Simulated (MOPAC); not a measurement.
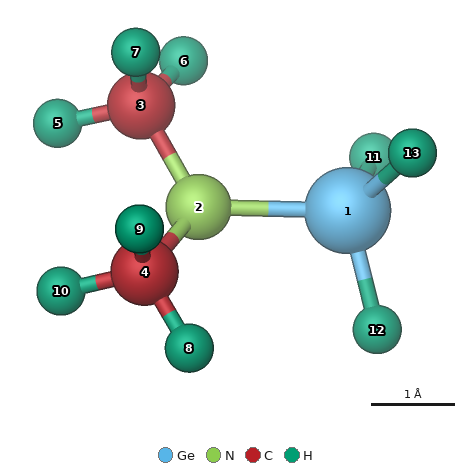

*The structure as given in the input (ball-and-stick view, seen at a tilt; atoms are numbered from 1 in the order of the input). Sticks mark near contacts.*

Bond lengths as drawn: C–H 1.09 to 1.10 Å, C–N 1.45 Å, Ge–H 1.49 to 1.51 Å and Ge–N 1.82 Å.

Geometry relaxation of C₂H₉GeN (part 1 of 2)

C₂H₉GeN (Ge(NMe2)H3), SMILES [H][Ge]([H])([H])[N](C)C, computed with PM7-, closed shell, COSMO solvent water (MOPAC 23.2.5).

The geometry comes from this level: GFN2-xTB.

**Input file (job.mop)**
```
LBFGS RELSCF=0.1 CYCLES=200 MOZYME GNORM=0.1 EPS=78.4 GEO-OK PM7- AUX(PRECISION=9) THREADS=1


Ge   0.000000  1    0.000000  1    0.000000  1     0   0   0
N    1.821169  1    0.000000  1    0.000000  1     1   0   0
C    1.446453  1  119.349722  1    0.000000  1     2   1   0
C    1.446356  1  119.343635  1  216.056857  1     2   1   3
H    1.093338  1  109.581163  1  154.062149  1     3   2   1
H    1.089387  1  109.256890  1   35.085057  1     3   2   1
H    1.097475  1  112.750500  1  274.301012  1     3   2   1
H    1.089408  1  109.281294  1  324.828228  1     4   2   1
H    1.097559  1  112.729740  1   85.607169  1     4   2   1
H    1.093294  1  109.597561  1  205.848457  1     4   2   1
H    1.494076  1  105.225376  1  311.488559  1     1   2   3
H    1.494187  1  105.233932  1  192.630449  1     1   2   3
H    1.514437  1  117.328722  1   72.064968  1     1   2   3
```

**File mol.sdf**
```

     RDKit          3D

 13 12  0  0  0  0  0  0  0  0999 V2000
   -0.0272   -0.0534   -1.6923 Ge  0  0  0  0  0  4  0  0  0  0  0  0
    0.1426    0.2614    0.0934 N   0  0  0  0  0  0  0  0  0  0  0  0
    1.0776   -0.5263    0.8664 C   0  0  0  0  0  0  0  0  0  0  0  0
   -1.0270    0.6226    0.8638 C   0  0  0  0  0  0  0  0  0  0  0  0
    1.4006    0.0434    1.7419 H   0  0  0  0  0  0  0  0  0  0  0  0
    1.9505   -0.7505    0.2544 H   0  0  0  0  0  0  0  0  0  0  0  0
    0.6462   -1.4719    1.2188 H   0  0  0  0  0  0  0  0  0  0  0  0
   -1.6861    1.2363    0.2508 H   0  0  0  0  0  0  0  0  0  0  0  0
   -1.5904   -0.2516    1.2145 H   0  0  0  0  0  0  0  0  0  0  0  0
   -0.7243    1.2019    1.7402 H   0  0  0  0  0  0  0  0  0  0  0  0
    1.3704   -0.0872   -2.2194 H   0  0  0  0  0  0  0  0  0  0  0  0
   -0.8068    1.1056   -2.2229 H   0  0  0  0  0  0  0  0  0  0  0  0
   -0.7263   -1.3303   -2.1098 H   0  0  0  0  0  0  0  0  0  0  0  0
  2  1  1  0
  3  2  1  0
  4  2  1  0
  5  3  1  0
  6  3  1  0
  7  3  1  0
  8  4  1  0
  9  4  1  0
 10  4  1  0
 11  1  1  0
 12  1  1  0
 13  1  1  0
M  END
$$$$
```

Hardware: 1 thread of Arm Neoverse N1, 98 GiB of memory available, shared host.

Launched with:
```bash
obabel mol.sdf -omopin -xk "LBFGS RELSCF=0.1 CYCLES=200 MOZYME GNORM=0.1 EPS=78.4 GEO-OK PM7- AUX(PRECISION=9) THREADS=1" -O job.mop
mopac job.mop
```

**The program's output**
```
MOPAC v23.2.5
PM7- CALCULATION RESULTS

 *  PM7        - The PM7 Hamiltonian to be used
 *  GEO-OK     - OVERRIDE INTERATOMIC DISTANCE AND OTHER SAFETY CHECKS
 *  MOZYME     - USE LOCALIZED M.O.s IN SOLVING THE SCF EQUATIONS
 *  EPS=78.4   - USE COSMO IMPLICIT SOLVATION MODEL
 *  LBFGS      - USE THE LBFGS GEOMETRY OPTIMIZER
 *  THREADS=1  - MULTI-THREADING NOT USED
 *  CYCLES=    - DO A MAXIMUM OF 200 STEPS
 *  GNORM      - EXIT WHEN GRADIENT NORM DROPS BELOW 0.100
 *  RELSCF     - DEFAULT SCF CRITERION MULTIPLIED BY 0.1000
 *              (DEFAULT SCF CRITERION = 0.00100)
 *  AUX        - OUTPUT AUXILIARY INFORMATION
LBFGS RELSCF=0.1 CYCLES=200 MOZYME GNORM=0.1 EPS=78.4 GEO-OK PM7- AUX(PRECISION=9) THREADS=1

  ATOM    CHEMICAL      BOND LENGTH      BOND ANGLE     TWIST ANGLE
 NUMBER    SYMBOL       (ANGSTROMS)      (DEGREES)       (DEGREES)
   (I)                     NA:I           NB:NA:I       NC:NB:NA:I       NA    NB    NC
     1      Ge          0.00000000  *    0.0000000  *    0.0000000  *     0     0     0
     2       N          1.82116900  *    0.0000000  *    0.0000000  *     1     0     0
     3       C          1.44645300  *  119.3497220  *    0.0000000  *     2     1     0
     4       C          1.44635600  *  119.3436350  * -143.9431430  *     2     1     3
     5       H          1.09333800  *  109.5811630  *  154.0621490  *     3     2     1
     6       H          1.08938700  *  109.2568900  *   35.0850570  *     3     2     1
     7       H          1.09747500  *  112.7505000  *  -85.6989880  *     3     2     1
     8       H          1.08940800  *  109.2812940  *  -35.1717720  *     4     2     1
     9       H          1.09755900  *  112.7297400  *   85.6071690  *     4     2     1
    10       H          1.09329400  *  109.5975610  * -154.1515430  *     4     2     1
    11       H          1.49407600  *  105.2253760  *  -48.5114410  *     1     2     3
    12       H          1.49418700  *  105.2339320  * -167.3695510  *     1     2     3
    13       H          1.51443700  *  117.3287220  *   72.0649680  *     1     2     3

          CARTESIAN COORDINATES

    NO.       ATOM           X           Y           Z

     1        Ge          0.0000      0.0000      0.0000
     2         N          1.8212      0.0000      0.0000
     3         C          2.5301      1.2608      0.0000
     4         C          2.5300     -1.0193     -0.7421
     5         H          3.5172      1.1261      0.4506
     6         H          1.9727      1.9864      0.5911
     7         H          2.6720      1.6679     -1.0092
     8         H          1.9735     -1.9544     -0.6902
     9         H          2.6702     -0.7547     -1.7980
    10         H          3.5176     -1.1748     -0.2998
    11         H         -0.3924      0.9550      1.0799
    12         H         -0.3926     -1.4068      0.3152
    13         H         -0.6953      0.4143     -1.2800

           Empirical Formula: C2 H9 N Ge  =    13 atoms

      MOLECULAR POINT GROUP   :   Cs

          NO CHARGES FOUND.

          COMPUTED CHARGE ON SYSTEM: +0

          Geometry optimization using L-BFGS
  SCF CRITERION =    0.1000E-02
 CYCLE:     1 TIME:   0.008 TIME LEFT:  2.00D  GRAD.:    43.210 HEAT:  14.63044
 CYCLE:     2 TIME:   0.008 TIME LEFT:  2.00D  GRAD.:    42.806 HEAT:  14.61097
 CYCLE:     3 TIME:   0.016 TIME LEFT:  2.00D  GRAD.:    13.133 HEAT:  13.26649
 CYCLE:     4 TIME:   0.008 TIME LEFT:  2.00D  GRAD.:    43.062 HEAT:  14.60909
 CYCLE:     5 TIME:   0.008 TIME LEFT:  2.00D  GRAD.:    13.250 HEAT:  13.25783
 CYCLE:     6 TIME:   0.008 TIME LEFT:  2.00D  GRAD.:    11.063 HEAT:  12.99779
 CYCLE:     7 TIME:   0.008 TIME LEFT:  2.00D  GRAD.:    10.812 HEAT:  12.51894
 CYCLE:     8 TIME:   0.016 TIME LEFT:  2.00D  GRAD.:    11.461 HEAT:  12.01938
 CYCLE:     9 TIME:   0.008 TIME LEFT:  2.00D  GRAD.:    15.197 HEAT:  11.65072
 CYCLE:    10 TIME:   0.008 TIME LEFT:  2.00D  GRAD.:     9.219 HEAT:  11.53026
 CYCLE:    11 TIME:   0.008 TIME LEFT:  2.00D  GRAD.:     3.112 HEAT:  11.48974
 CYCLE:    12 TIME:   0.016 TIME LEFT:  2.00D  GRAD.:     2.751 HEAT:  11.46975
 CYCLE:    13 TIME:   0.008 TIME LEFT:  2.00D  GRAD.:     2.901 HEAT:  11.44388
 CYCLE:    14 TIME:   0.008 TIME LEFT:  2.00D  GRAD.:     2.609 HEAT:  11.37216
 CYCLE:    15 TIME:   0.008 TIME LEFT:  2.00D  GRAD.:     3.064 HEAT:  11.24794
 CYCLE:    16 TIME:   0.016 TIME LEFT:  2.00D  GRAD.:     4.428 HEAT:  11.00565
 CYCLE:    17 TIME:   0.008 TIME LEFT:  2.00D  GRAD.:     6.081 HEAT:  10.77897
 CYCLE:    18 TIME:   0.008 TIME LEFT:  2.00D  GRAD.:     6.749 HEAT:  10.62130
 CYCLE:    19 TIME:   0.016 TIME LEFT:  2.00D  GRAD.:     7.519 HEAT:  10.51415
 CYCLE:    20 TIME:   0.008 TIME LEFT:  2.00D  GRAD.:    13.552 HEAT:  10.55075
 CYCLE:    21 TIME:   0.008 TIME LEFT:  2.00D  GRAD.:     2.938 HEAT:  10.47665
 CYCLE:    22 TIME:   0.016 TIME LEFT:  2.00D  GRAD.:     7.163 HEAT:  10.43362
 CYCLE:    23 TIME:   0.008 TIME LEFT:  2.00D  GRAD.:     3.831 HEAT:  10.43586
 CYCLE:    24 TIME:   0.008 TIME LEFT:  2.00D  GRAD.:     1.930 HEAT:  10.37680
 CYCLE:    25 TIME:   0.008 TIME LEFT:  2.00D  GRAD.:     0.991 HEAT:  10.43041
 CYCLE:    26 TIME:   0.008 TIME LEFT:  2.00D  GRAD.:     1.422 HEAT:  10.33807
 CYCLE:    27 TIME:   0.016 TIME LEFT:  2.00D  GRAD.:     0.565 HEAT:  10.35793
 CYCLE:    28 TIME:   0.008 TIME LEFT:  2.00D  GRAD.:     0.477 HEAT:  10.35609
 CYCLE:    29 TIME:   0.008 TIME LEFT:  2.00D  GRAD.:     0.489 HEAT:  10.35943
 CYCLE:    30 TIME:   0.008 TIME LEFT:  2.00D  GRAD.:     0.414 HEAT:  10.35963
 CYCLE:    31 TIME:   0.008 TIME LEFT:  2.00D  GRAD.:     0.147 HEAT:  10.35944
 CYCLE:    32 TIME:   0.008 TIME LEFT:  2.00D  GRAD.:     0.148 HEAT:  10.35964
 CYCLE:    33 TIME:   0.008 TIME LEFT:  2.00D  GRAD.:     0.205 HEAT:  10.35968
 CYCLE:    34 TIME:   0.008 TIME LEFT:  2.00D  GRAD.:     0.292 HEAT:  10.35978
 CYCLE:    35 TIME:   0.008 TIME LEFT:  2.00D  GRAD.:     0.625 HEAT:  10.35874
 CYCLE:    36 TIME:   0.008 TIME LEFT:  2.00D  GRAD.:     0.476 HEAT:  10.35738
 CYCLE:    37 TIME:   0.008 TIME LEFT:  2.00D  GRAD.:     0.597 HEAT:  10.34240
 CYCLE:    38 TIME:   0.016 TIME LEFT:  2.00D  GRAD.:     0.250 HEAT:  10.33943
 CYCLE:    39 TIME:   0.008 TIME LEFT:  2.00D  GRAD.:     0.192 HEAT:  10.33911
 CYCLE:    40 TIME:   0.008 TIME LEFT:  2.00D  GRAD.:     0.389 HEAT:  10.33058
 CYCLE:    41 TIME:   0.008 TIME LEFT:  2.00D  GRAD.:     0.822 HEAT:  10.33984
 CYCLE:    42 TIME:   0.008 TIME LEFT:  2.00D  GRAD.:     0.281 HEAT:  10.33270
 CYCLE:    43 TIME:   0.008 TIME LEFT:  2.00D  GRAD.:     0.241 HEAT:  10.33301
 CYCLE:    44 TIME:   0.008 TIME LEFT:  2.00D  GRAD.:     0.251 HEAT:  10.33621
 CYCLE:    45 TIME:   0.008 TIME LEFT:  2.00D  GRAD.:     0.541 HEAT:  10.33329
 CYCLE:    46 TIME:   0.008 TIME LEFT:  2.00D  GRAD.:     0.175 HEAT:  10.33638
 CYCLE:    47 TIME:   0.008 TIME LEFT:  2.00D  GRAD.:     0.397 HEAT:  10.33254
 CYCLE:    48 TIME:   0.008 TIME LEFT:  2.00D  GRAD.:     0.081 HEAT:  10.33268

          CURRENT BEST VALUE OF HEAT OF FORMATION =     10.330563

 LBFGS RELSCF=0.1 CYCLES=200 MOZYME GNORM=0.1 EPS=78.4 GEO-OK PM7- AUX(PRECISION=9) THREADS=1

 Ge    -0.00000001 +1    0.0000000 +1    0.0000000 +1     0     0     0
  N     1.89467608 +1    0.0000000 +1    0.0000000 +1     1     0     0
  C     1.46366841 +1  111.4536247 +1    0.0000000 +1     2     1     0
  C     1.46370407 +1  111.2855453 +1 -125.6537698 +1     2     1     3
  H     1.10656195 +1  109.6843863 +1  175.0546329 +1     3     2     1
  H     1.10457083 +1  109.6450729 +1   57.3835375 +1     3     2     1
  H     1.10289401 +1  114.6617812 +1  -64.3661802 +1     3     2     1
  H     1.10476183 +1  109.6866921 +1  -57.0787137 +1     4     2     1
  H     1.10308194 +1  114.6876038 +1   64.6839913 +1     4     2     1
  H     1.10668755 +1  109.6859250 +1 -174.7344640 +1     4     2     1
  H     1.51474363 +1  105.5698613 +1  -55.9262170 +1     1     2     3
  H     1.51502116 +1  105.1357111 +1 -173.8717808 +1     1     2     3
  H     1.51296142 +1  112.2518399 +1   65.2510195 +1     1     2     3

 -------------------------------------------------------------------------------
 LBFGS RELSCF=0.1 CYCLES=200 MOZYME GNORM=0.1 EPS=78.4 GEO-OK PM7- AUX(PRECISION=9) THREADS=1

     HERBERTS TEST WAS SATISFIED IN BFGS
     SCF FIELD WAS ACHIEVED

                              PM7- CALCULATION

          FINAL HEAT OF FORMATION =         10.33056 KCAL/MOL =      43.22307 KJ/MOL
          VAN DER WAALS AREA      =        128.66 SQUARE ANGSTROMS

          DIELECTRIC ENERGY       =         -0.30293 EV
          COSMO AREA              =        128.66 SQUARE ANGSTROMS
          COSMO VOLUME            =        120.72 CUBIC ANGSTROMS

          GRADIENT NORM           =          0.38914          =       0.10793 PER ATOM
          NO. OF FILLED LEVELS    =         13
          MOLECULAR WEIGHT        =        119.6898         POINT GROUP:  Cs

          MOLECULAR DIMENSIONS (Angstroms)

            Atom       Atom       Distance
            H    11    H    10     4.82568
            H    12    H     5     4.24692
            H    13    H    12     2.12472

          SCF CALCULATIONS        =         49

          WALL-CLOCK TIME         =      0.453 SECONDS
          COMPUTATION TIME        =      0.458 SECONDS

  ATOM    CHEMICAL      BOND LENGTH      BOND ANGLE     TWIST ANGLE
 NUMBER    SYMBOL       (ANGSTROMS)      (DEGREES)       (DEGREES)
   (I)                     NA:I           NB:NA:I       NC:NB:NA:I       NA    NB    NC
     1      Ge         -0.00000001  *    0.0000000  *    0.0000000  *     0     0     0
     2       N          1.89467608  *    0.0000000  *    0.0000000  *     1     0     0
     3       C          1.46366841  *  111.4536247  *    0.0000000  *     2     1     0
     4       C          1.46370407  *  111.2855453  * -125.6537698  *     2     1     3
     5       H          1.10656195  *  109.6843863  *  175.0546329  *     3     2     1
     6       H          1.10457083  *  109.6450729  *   57.3835375  *     3     2     1
     7       H          1.10289401  *  114.6617812  *  -64.3661802  *     3     2     1
     8       H          1.10476183  *  109.6866921  *  -57.0787137  *     4     2     1
     9       H          1.10308194  *  114.6876038  *   64.6839913  *     4     2     1
    10       H          1.10668755  *  109.6859250  * -174.7344640  *     4     2     1
    11       H          1.51474363  *  105.5698613  *  -55.9262170  *     1     2     3
    12       H          1.51502116  *  105.1357111  * -173.8717808  *     1     2     3
    13       H          1.51296142  *  112.2518399  *   65.2510195  *     1     2     3

                             CARTESIAN COORDINATES

   1   Ge       -0.000000011     0.000000026     0.000000002
   2    N        1.894676065     0.000000026     0.000000002
   3    C        2.430009896     1.362256575     0.000000002
   4    C        2.426024309    -0.794971265    -1.108205433
   5    H        3.532434444     1.329511036     0.089817583
   6    H        2.043957323     1.912959053     0.876223101
   7    H        2.194757346     1.949158492    -0.903646824
   8    H        2.034364954    -1.826209177    -1.047790058
   9    H        2.193934833    -0.399708950    -2.111545825
  10    H        3.528183364    -0.855596220    -1.028660731
  11    H       -0.406577109     0.817508186     1.208645420
  12    H       -0.395581450    -1.454107889     0.156123702
  13    H       -0.572925729     0.586221891    -1.271673035

           Empirical Formula: C2 H9 N Ge  =    13 atoms

              NET ATOMIC CHARGES AND DIPOLE CONTRIBUTIONS
```
